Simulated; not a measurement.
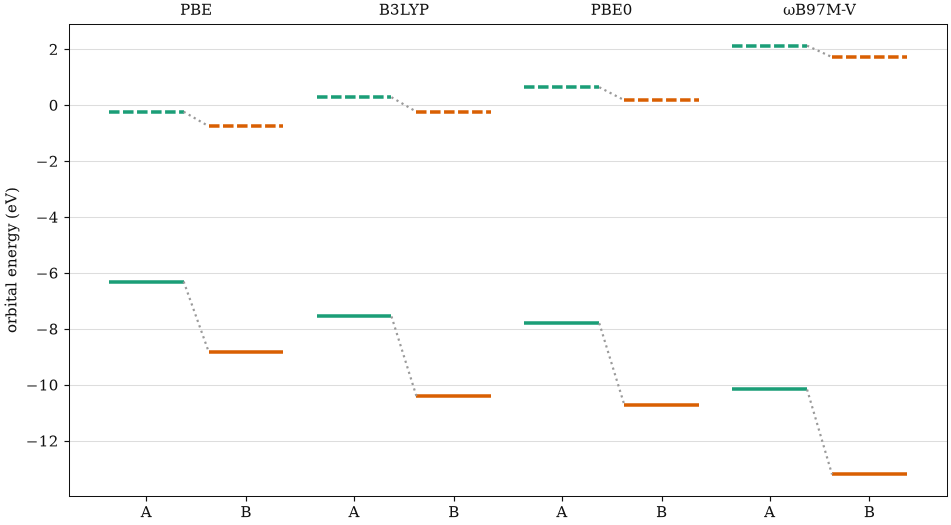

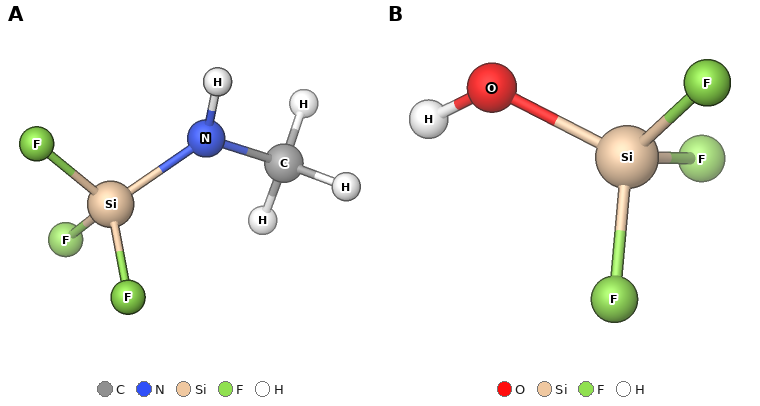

One change: A, CH₄F₃NSi (SMILES CN[Si](F)(F)F), becomes B, SiHOF₃ (SMILES O[Si](F)(F)F). CH₄N (bound through N) on Si is replaced by OH. HOMO (solid) and LUMO (dashed) computed in def2-TZVPP at PBE0-D4/def2-TZVP geometries, both minima by their frequencies, gas phase. Empty levels above zero depend strongly on the basis.

> What does the change do to HOMO and LUMO?

PBE: the HOMO falls by 2.50 eV, the LUMO falls by 0.52 eV, and the separation goes from 6.07 to 8.06 eV. B3LYP: the HOMO falls by 2.85 eV, the LUMO falls by 0.52 eV, and the separation goes from 7.84 to 10.17 eV. PBE0: the HOMO falls by 2.91 eV, the LUMO falls by 0.46 eV, and the separation goes from 8.44 to 10.88 eV. ωB97M-V: the HOMO falls by 3.03 eV, the LUMO falls by 0.41 eV, and the separation goes from 12.29 to 14.92 eV.

> Do the functionals agree on the effect?

They agree on the direction for both levels; the HOMO shift lies between −3.03 and −2.50 eV and the LUMO shift between −0.52 and −0.41 eV, while the separations themselves differ by up to 6.9 eV between functionals.
